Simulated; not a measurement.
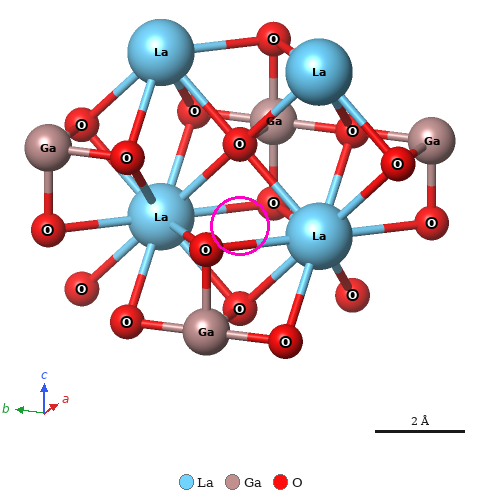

Perfect LaGaO3. Style: ball-and-stick. Shown: the atoms within 4.6 Å of one point, in a slice 4.2 Å thick across the line of sight, from a free direction.

All numbers below come from DFT, PBEsol, PAW, plane waves. (plane-wave cutoff 420 eV; k-point mesh 1 × 1 × 1; mesh shifted by (0.25, 0.25, 0.25); no spin polarisation) Fermi-Dirac smearing of 0.01 eV. The axes drawn are those of the host's conventional cell.

An extra oxygen atom is put between the host's atoms (an interstitial) at the ringed place, in charge state 0. The supercell has 40 sites, and the atoms are relaxed at the host's cell.

How do the neighbours respond?

Answer. The O atom starts at a place that has, in the undisturbed host, about 2 La at 1.93 to 1.94 Å, 4 O at 1.93 to 1.94 Å around it and ends with 1 O at 1.43 Å. Of the host's atoms, an oxygen atom moves furthest from its site, by 0.60 Å. The O atom itself moves about 1.25 Å from where it was put, the exact value depending on how a shift of the host is counted.

The relaxed defect, seen from the same direction:

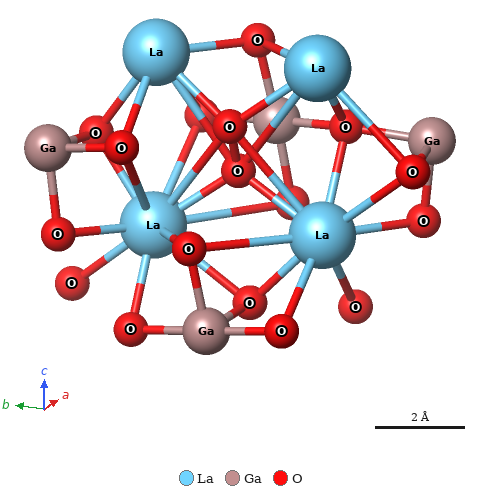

Limits of the set-up: the periodic images lie only 7.7 Å apart, so the values are limited by the cell's size.

The PBEsol relaxation behind this (41 atoms in its input) needed 80 s of wall time on 7 threads of Arm Neoverse V2. Command: `dft run in.yaml --threads 7 --pin off --max-ram 13300MiB --runs-dir r --events-out ev --progress --plain`. The machine was shared, and the program was a development build.
